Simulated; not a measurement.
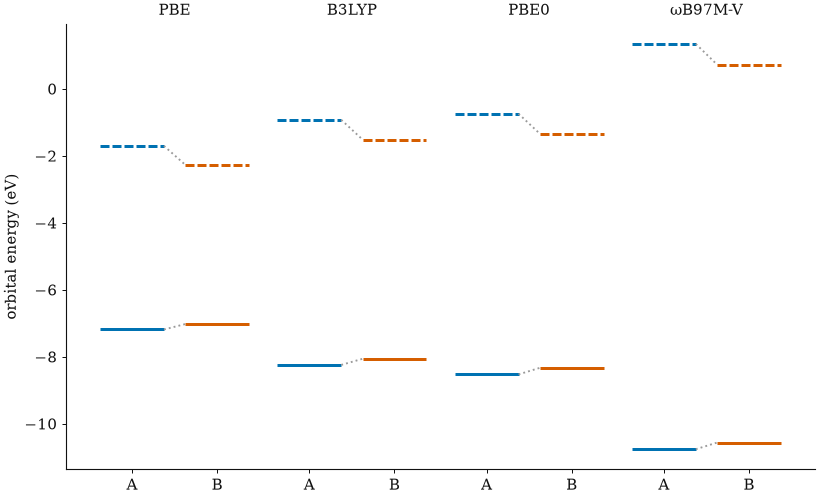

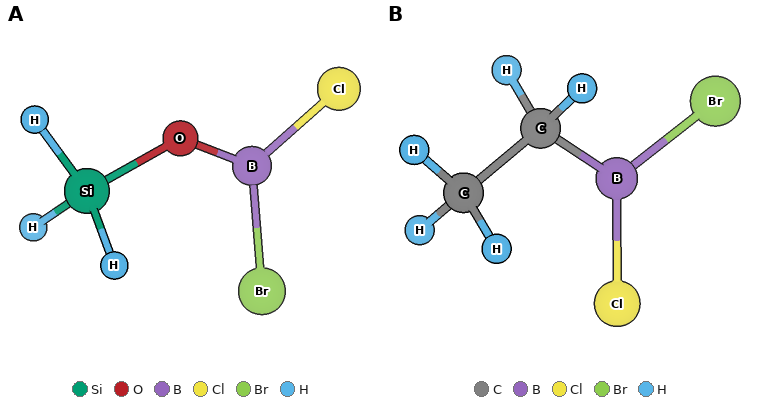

One change: A, BSiH₃OBrCl (SMILES [SiH3]OB(Cl)Br), becomes B, C₂H₅BBrCl (SMILES CCB(Cl)Br). SiH₃O (bound through O) on B is replaced by C₂H₅. HOMO (solid) and LUMO (dashed) computed in def2-TZVPP at PBE0-D4/def2-TZVP geometries, both minima by their frequencies, gas phase. Empty levels above zero depend strongly on the basis.

### What does the change do to HOMO and LUMO?

PBE: the HOMO rises by 0.16 eV, the LUMO falls by 0.56 eV, and the separation goes from 5.48 to 4.76 eV. B3LYP: the HOMO rises by 0.18 eV, the LUMO falls by 0.59 eV, and the separation goes from 7.32 to 6.55 eV. PBE0: the HOMO rises by 0.20 eV, the LUMO falls by 0.59 eV, and the separation goes from 7.78 to 6.99 eV. ωB97M-V: the HOMO rises by 0.20 eV, the LUMO falls by 0.62 eV, and the separation goes from 12.10 to 11.29 eV.

### Do the functionals agree on the effect?

They agree on the direction for both levels; the HOMO shift lies between 0.16 and 0.20 eV and the LUMO shift between −0.62 and −0.56 eV, while the separations themselves differ by up to 6.6 eV between functionals.

Known limits of this run: one conformer of each flexible molecule.
